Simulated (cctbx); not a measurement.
# Bonding in the diffraction of ZnSnSb₂

ZnSnSb₂ (space group I4̄2d, No. 122), with a = 6.369 Å and c = 12.801 Å. Static structure factors of the conventional cell, from a PBE density from GPAW (a 450 eV cutoff and 4 × 4 × 4 k-points), are set against those of free spherical atoms at the same places. The cell and the atoms were relaxed with PBE first.

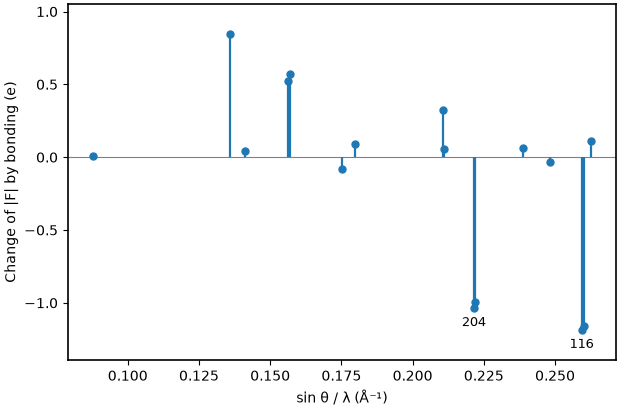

Among the reflections shown the largest change is on 116: |F| goes from 378.94 to 377.75 e, a change of −0.3 %.

| reflection | d (Å) | free atoms (e) | crystal (e) | change (e) |
| --- | --- | --- | --- | --- |
| 101 | 5.702 | 21.48 | 21.49 | 0.010 |
| 112 | 3.683 | 454.30 | 455.15 | 0.843 |
| 103 | 3.545 | 78.55 | 78.59 | 0.041 |
| 004 | 3.200 | 74.18 | 74.70 | 0.524 |
| 200 | 3.185 | 64.72 | 65.29 | 0.570 |
| 202 | 2.851 | 9.12 | 9.04 | −0.081 |
| 211 | 2.780 | 92.27 | 92.36 | 0.088 |
| 105 | 2.375 | 71.34 | 71.67 | 0.326 |

The run says nothing on whether this crystal structure is the stable one.

Unless a measurement is named, the values are calculated.

Measured cost of this study's runs, whether or not they are used above (ZnSnSb2), on shared hosts:

| program | run | level | atoms | k-mesh | cutoff | hardware | wall time |
| --- | --- | --- | --- | --- | --- | --- | --- |
| GPAW | SCF and density | PBE | 8 | 4×4×4 | 450 eV | 4 MPI ranks of Arm Neoverse V2 | 64 s |
| cctbx | structure factors | – | – | – | – | 1 thread of Arm Neoverse V2 | 0.29 s |

Each time is that of one step. Some steps read the files of earlier runs, which need not all be listed here.
